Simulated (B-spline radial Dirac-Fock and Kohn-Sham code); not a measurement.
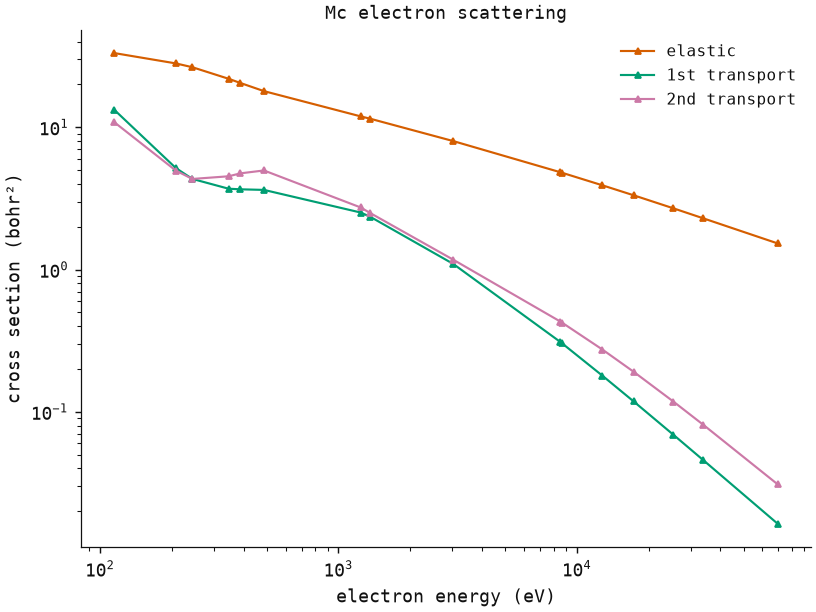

Integrated elastic and transport cross sections for electrons against energy. It refers to neutral Mc. Level of theory: Dirac partial waves in the static Dirac–Fock field with Furness–McCarthy exchange, no polarisation or absorption; calculated with a B-spline radial code.

Question: Why does the transport cross section fall faster?

Answer: It weights each event by 1 − cos θ, and fast electrons are deflected by small angles: at 69.6 keV it is 93 times smaller than the elastic one.

Question: What are the elastic and first transport cross sections at 1.36 keV?

Answer: 11.5 and 2.35 bohr².
